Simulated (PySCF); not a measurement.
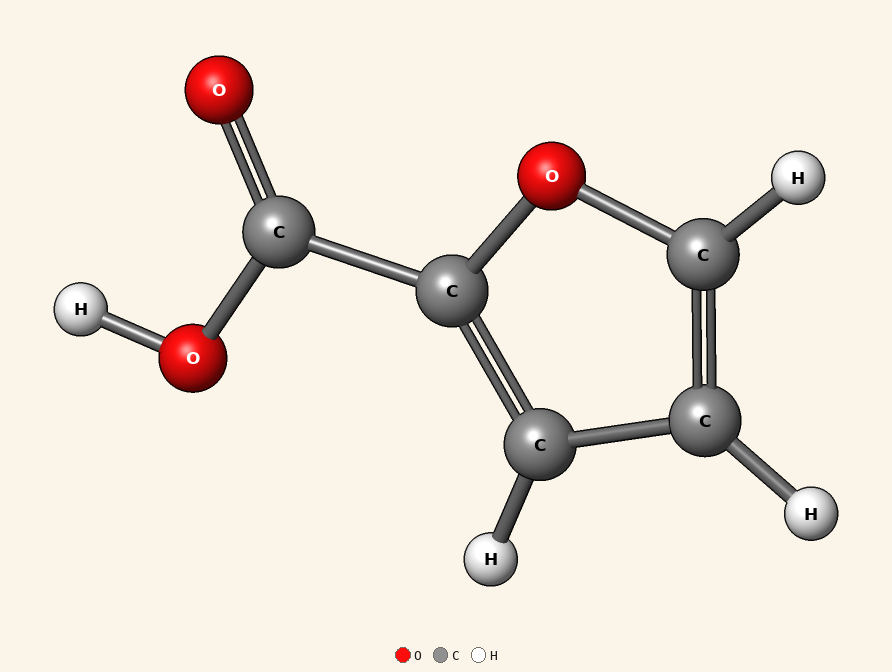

A ball-and-stick model of a molecule. Double and triple bonds are drawn as two and three sticks.

The computed structure is the end point of a PBE0-D3(BJ)/def2-SVP optimisation. No frequency run is at hand to confirm it as a minimum.

> Give the formula.

C₅H₄O₃, 12 atoms: 5 carbon, 4 hydrogen and 3 oxygen.

> Name some functional groups or characteristic bonds that it holds.

Among them: carboxylic acid.

The parts below concern this one geometry. Atoms keep their numbers from picture to picture.

Shape

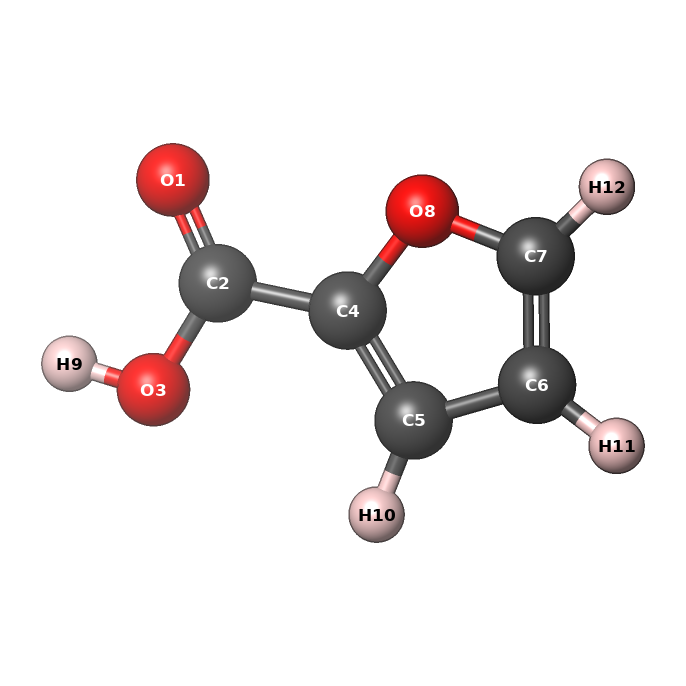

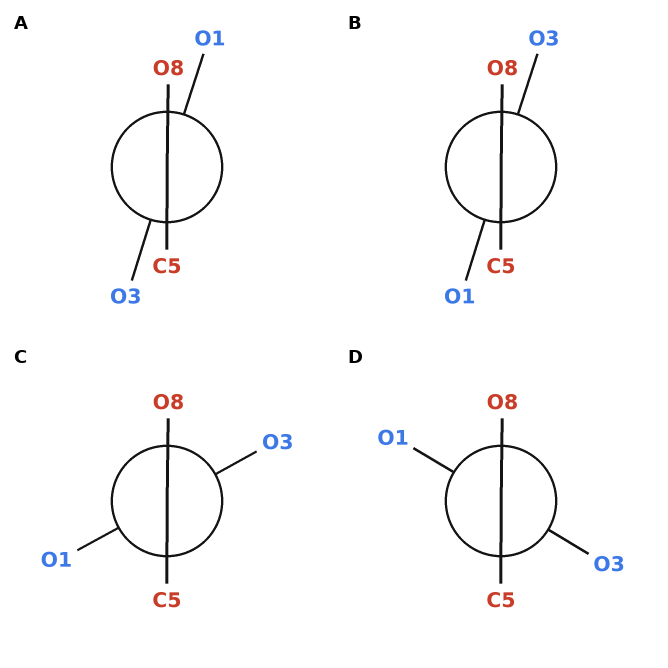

Depth is shown by fading: the farther an atom, the more it takes the colour of the background. Bonds that would overlap in a projection are set slightly apart. No frequency run is at hand to confirm it as a minimum.

> Which Newman projection shows the view along C4–C2, with C4 in front?

A. The torsion angle O8–C4–C2–O3 is 180°, antiperiplanar (anti).

Dipole moment

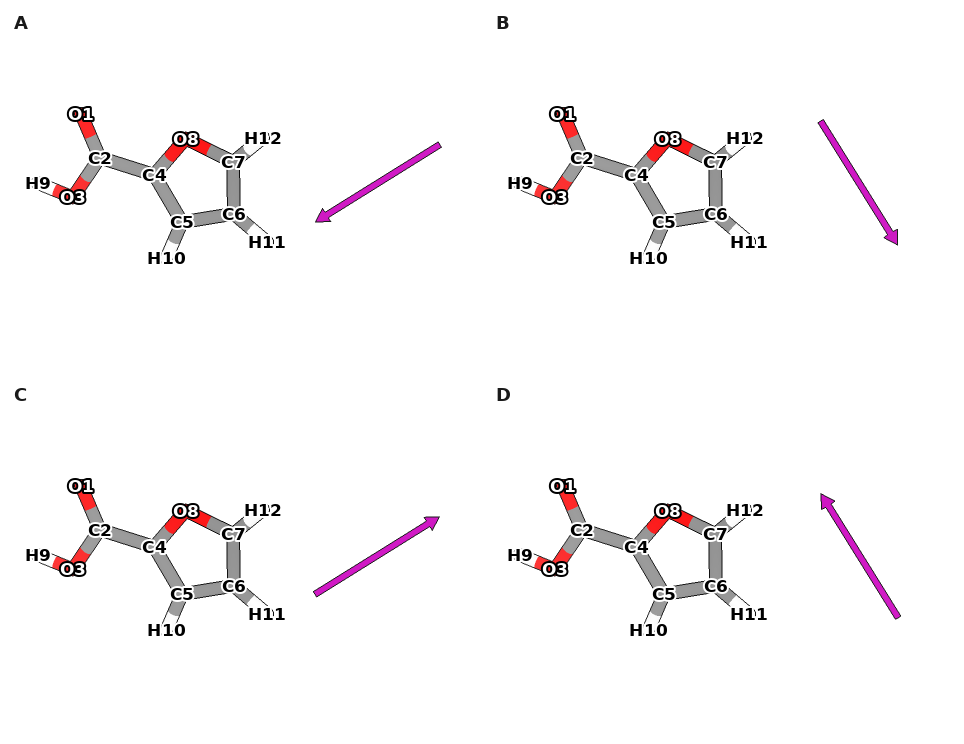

The same molecule four times, each with an arrow. No frequency run is at hand to confirm it as a minimum. Level of theory: B3LYP/pcJ-1, gas phase (PySCF 2.14.0).

> Which arrow points along the dipole moment, from the negative to the positive end?

B. The dipole moment is 2.74 D; it points from the side of O1 to the side of H11 (the outermost atoms at the two ends).

Quadrupole coupling

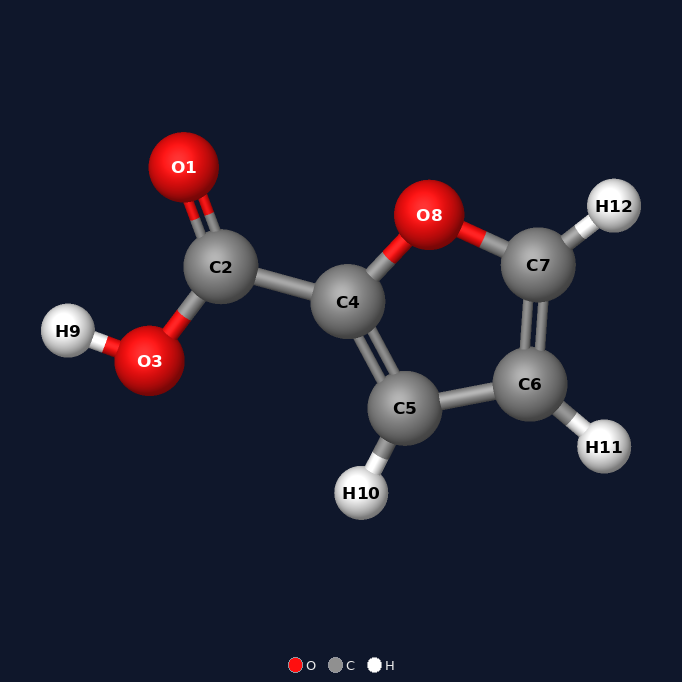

No frequency run is at hand to confirm it as a minimum. Electric field gradients from the ground-state density, PBE0/pcSseg-1 (PySCF 2.14.0), non-relativistic apart from any core potentials.

Give the largest field-gradient component, the quadrupole coupling constant and the asymmetry for 17O at O1 (Q = −25.6 mb), 17O at O3 (Q = −25.6 mb), 17O at O8 (Q = −25.6 mb), 2H at H9 (Q = 2.86 mb), 2H at H10 (Q = 2.86 mb).

| atom | V_zz (a.u.) | e²qQ/h (MHz) | η |
| --- | --- | --- | --- |
| O1 | −1.560 | 9.39 | 0.09 |
| O3 | 1.598 | −9.61 | 0.61 |
| O8 | 1.437 | −8.65 | 0.05 |
| H9 | 0.437 | 0.294 | 0.11 |
| H10 | 0.314 | 0.211 | 0.05 |

Ring current

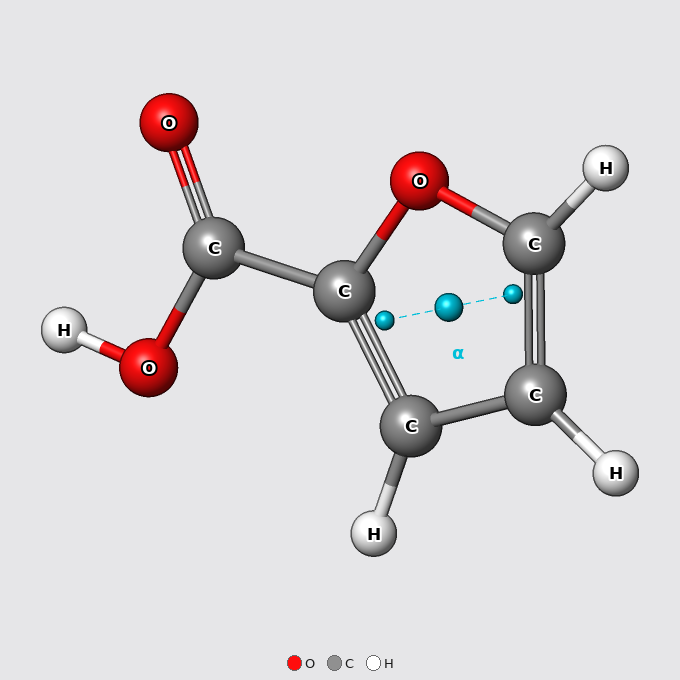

The small points mark where nucleus-independent chemical shifts (NICS) were computed: at the centre of each lettered ring and 1 Å above and below it. No frequency run is at hand to confirm it as a minimum. Method: GIAO PBE0/pcSseg-1 NMR shielding, non-relativistic, gas phase (PySCF 2.14.0).

Give NICS(0), NICS(1) and the out-of-plane component NICS(1)zz for each ring (means of the two sides).

| ring | members | NICS(0) | NICS(1) | NICS(1)zz |
| --- | --- | --- | --- | --- |
| α | C4O | −12.2 | −10.6 | −26.4 |

Values in ppm.

> What do the values say about the ring currents?

Ring α: diatropic, as in an aromatic ring. NICS is one index among several.

Charges

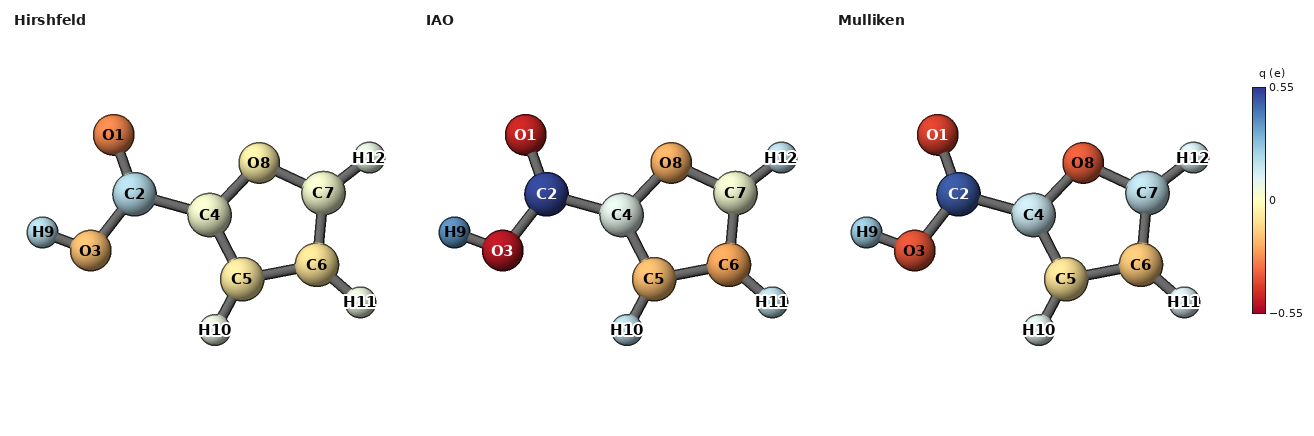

Atomic charges of one calculation by 3 schemes, on one colour scale. No frequency run is at hand to confirm it as a minimum. Level of theory: PBE0/pcSseg-1 (PySCF 2.14.0).

> On which atom do the schemes disagree most?

On C2 (from 0.19 to 0.51 e); O3 (from −0.49 to −0.17 e).

List the charges (e), one line for each set of equivalent atoms.

| atom | Hirshfeld | IAO | Mulliken |
| --- | --- | --- | --- |
| O1 | −0.28 | −0.46 | −0.40 |
| C2 | 0.19 | 0.51 | 0.48 |
| O3 | −0.17 | −0.49 | −0.37 |
| C4 | 0.03 | 0.09 | 0.15 |
| C5 | −0.07 | −0.18 | −0.09 |
| C6 | −0.08 | −0.22 | −0.16 |
| C7 | 0.03 | 0.04 | 0.17 |
| O8 | −0.05 | −0.20 | −0.35 |
| H9 | 0.19 | 0.38 | 0.24 |
| H10 | 0.07 | 0.18 | 0.10 |
| H11 | 0.06 | 0.17 | 0.11 |
| H12 | 0.07 | 0.18 | 0.11 |

Mulliken values depend strongly on the basis set and can even reverse the polarity of a bond.

Wall time of the runs with 12 atoms in the input: PBE0/pcSseg-1 NMR shielding, 12 s; B3LYP/pcJ-1 indirect spin-spin coupling, 22 s; PBE0-D3(BJ)/def2-SVP geometry optimisation, 55 s. They ran on one thread (processor not recorded). Each time covers all that its run computed.
